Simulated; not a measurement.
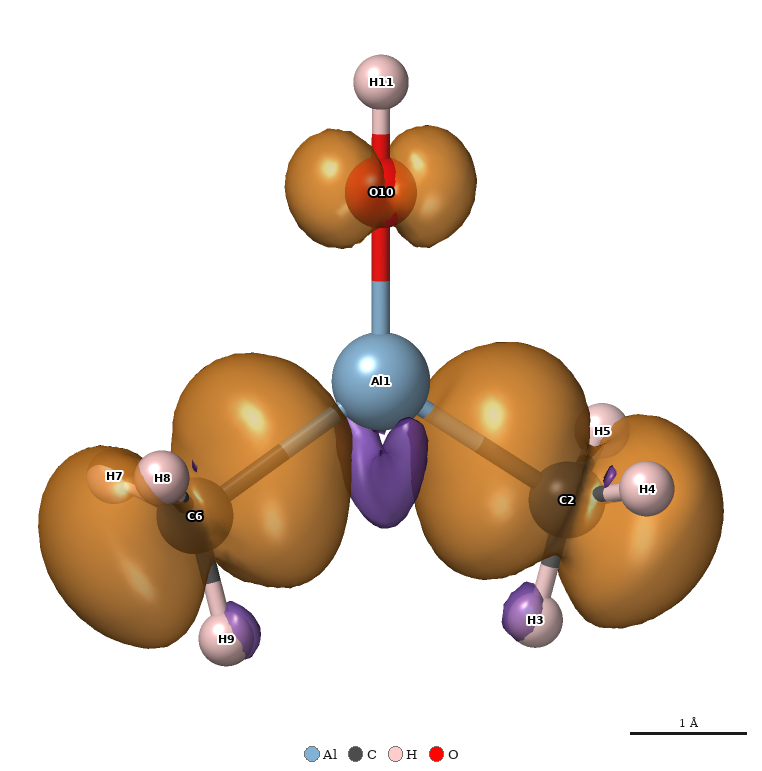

C₂H₇AlO (AlMe2(OH)) (charge +1, doublet). Isosurfaces of the spin density at +0.015 (orange) and −0.015 e/Å³ (purple), seen at a tilt.

Geometry: PBE-D4/def2-SVP.

Method: UKS PBE0-D4/def2-TZVP.

```yaml
atoms:
  - { symbol: Al, position_ang: [-0.2321, -0.4011, 0.1486] }
  - { symbol: C, position_ang: [1.7608, -0.3376, -0.2014] }
  - { symbol: H, position_ang: [2.0911, 0.7037, -0.3600] }
  - { symbol: H, position_ang: [1.8525, -0.9805, -1.1013] }
  - { symbol: H, position_ang: [2.1593, -0.8073, 0.7217] }
  - { symbol: C, position_ang: [-1.1655, 1.3657, -0.1762] }
  - { symbol: H, position_ang: [-1.4830, 1.6443, 0.8501] }
  - { symbol: H, position_ang: [-2.0054, 1.0519, -0.8301] }
  - { symbol: H, position_ang: [-0.4730, 2.0878, -0.6424] }
  - { symbol: O, position_ang: [-1.0221, -1.7650, 0.6507] }
  - { symbol: H, position_ang: [-1.4827, -2.5619, 0.9403] }
```

Where is the unpaired spin?

Answer. The unpaired spin (1 electron) lies mostly on C2 (about 0.4), C6 (about 0.4) and Al1 (about 0.1), in electrons by Hirshfeld's partition.

The PBE0-D4/def2-TZVP single point behind this (11 atoms in its input) took 3.4 s on 4 threads of Arm Neoverse V1. The command was `dft run in.yaml --threads 4 --pin off --events-out ev --progress --plain --max-ram 3916MiB`. The host was shared, and the program was a development build.
